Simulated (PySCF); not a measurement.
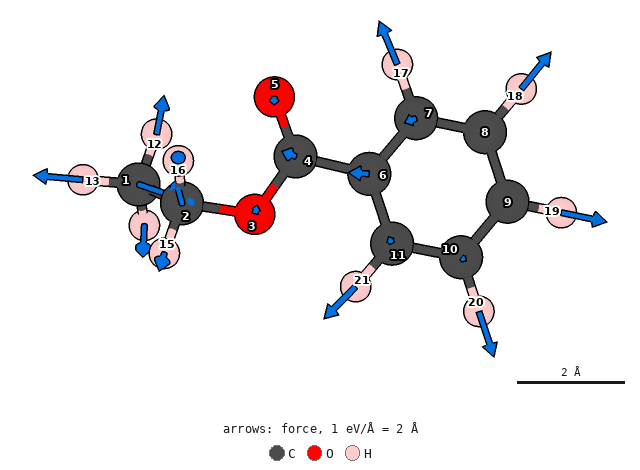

Starting geometry of C$_{9}$H$_{10}$O$_{2}$ with the computed forces as blue arrows. Style: ball-and-stick. Shown face on.

The start comes from GFN2-xTB.

The calculation used PBE0-D3(BJ)/def2-SVP geometry optimisation, gas phase (PySCF). 

What follows when this structure is relaxed?

Answer. It isn't relaxed: the largest force vector, on a C atom, is 0.81 eV/Å. The final displacements have little in common with the starting forces (cosine between the two patterns 0.15). After 9 geometry steps the energy has fallen by 0.90 kcal/mol. The largest moves after the best rigid fit, 0.11 Å, are those of H atoms. Largest moves by element: H 0.11 Å, O 0.09 Å, C 0.06 Å. Some distances before and after: C–H 1.087 → 1.100 Å, C–C 1.522 → 1.512 Å, C–C 1.382 → 1.392 Å, C–C 1.484 → 1.488 Å.

Time and hardware: the PBE0-D3(BJ)/def2-SVP geometry optimisation behind this (21 atoms in its input) needed 10 min (wall time) on one thread (processor not recorded).
